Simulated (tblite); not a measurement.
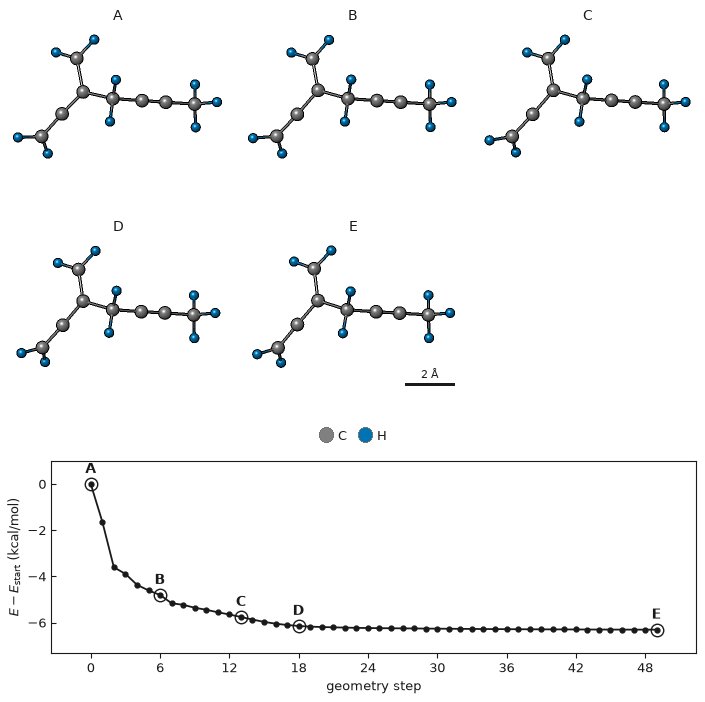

Frames of a relaxation of C8H9 (multiplicity 2), marked on the history of the run. Style: ball-and-stick. Shown at a tilt.

Computed with GFN2-xTB geometry optimisation, gas phase (tblite). 

Question: Describe the path.

Answer: After 49 geometry steps the energy has fallen by 6.30 kcal/mol. An H atom moves most after the best rigid fit: 0.35 Å. Largest moves by element: H 0.35 Å, C 0.11 Å. Among the contacts that change: C–C 1.454 → 1.377 Å, C–C 1.302 → 1.348 Å, C–C 1.480 → 1.452 Å, C–C 1.305 → 1.288 Å. Bond angles that change, for instance: C–C–C 124.1° → 117.2°, C–C–C 118.1° → 123.3°, H–C–H 119.9° → 114.9°. From step 0 to 6: a C atom moves most (0.06 Å), energy −4.80 kcal/mol. From step 6 to 13: an H atom moves most (0.14 Å), energy −0.95 kcal/mol. From step 13 to 18: an H atom moves most (0.12 Å), energy −0.39 kcal/mol. From step 18 to 49: an H atom moves most (0.08 Å), energy −0.16 kcal/mol.

Run time: the GFN2-xTB geometry optimisation behind this (17 atoms in its input) took 0.23 s of wall time on one thread of Arm Neoverse V2, with a peak memory of 0.18 GiB. The host was shared, so the time is rough.
